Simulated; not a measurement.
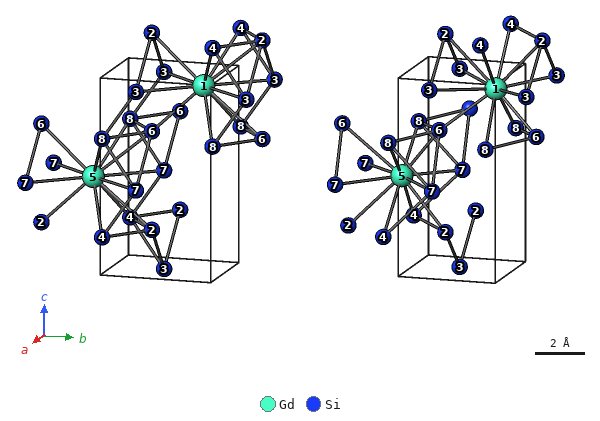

Two geometries of crystalline GdSi3 (built on the AuCu3 type) (coarse preliminary run), drawn at one scale. One is the start of a relaxation, the other its converged end. Style: ball-and-stick. Shown: the cell of the calculation, slightly off an axis.

The calculation used DFT PBE+U, scalar-relativistic, plane waves, PAW. (plane-wave cutoff 420 eV; k-point mesh 5 × 5 × 3; occupations gaussian; smearing width 0.05 eV; U Gd 6.0 eV; collinear spin; cell and atoms relaxed; force threshold 0.02 eV/Å; at most 80 steps)

> Which geometry has the lower energy?

The left one is the relaxed one. Case: atoms moved at random (sigma 0.15 Å), then relaxed. After 9 accepted moves (11 points after the start) the energy has fallen by 2.271 eV per cell of the calculation. Largest force component: 2.6 eV/Å at the start, 0.0044 eV/Å at the end. Pressure: 5.09 GPa at the start and 0.04 GPa at the end. The SCF was repeated twice at an unchanged geometry on a basis and grid sized afresh for the cell, which shifted the energy by 15.9 meV per cell of the calculation at most. The atom that moves furthest relative to the cell is Si4 (0.64 Å roughly along [−1 3 0]). Largest moves by element: Si 0.64 Å, Gd 0.45 Å. Cell: a 4.165 → 3.874 Å (−7.0 %), b 4.165 → 4.741 Å (+13.8 %), c 8.329 → 8.280 Å (−0.6 %). Volume +5.2 %. Near-neighbour distances that change, for instance: Si4–Si7 2.944 → 3.887 Å, Si3–Si4 2.979 → 3.888 Å, Si2–Si4 2.920 → 3.748 Å, Gd1–Si6 2.612 → 3.257 Å. Among the angles between lasting bonds that change: Gd1–Si4–Gd5 174.2° → 141.7°, Gd1–Si4–Gd5 165.7° → 141.7°, Gd1–Si3–Gd1 78.7° → 101.5°. The space group (tolerance 0.01 Å) goes from P1 (No. 1) to Pmm2 (No. 25).

Timing: the PBE+U cell relaxation behind this (8 atoms in its input) took 7.5 min of wall time on 2 threads of Arm Neoverse V2, with a peak memory of 0.78 GiB. The command was `dft run input.yaml --threads 2 --pin off --max-ram 2662MiB --backend cpu --events-out ev --progress --plain --runs-dir out`. The host was shared with other jobs. The program was a development build.
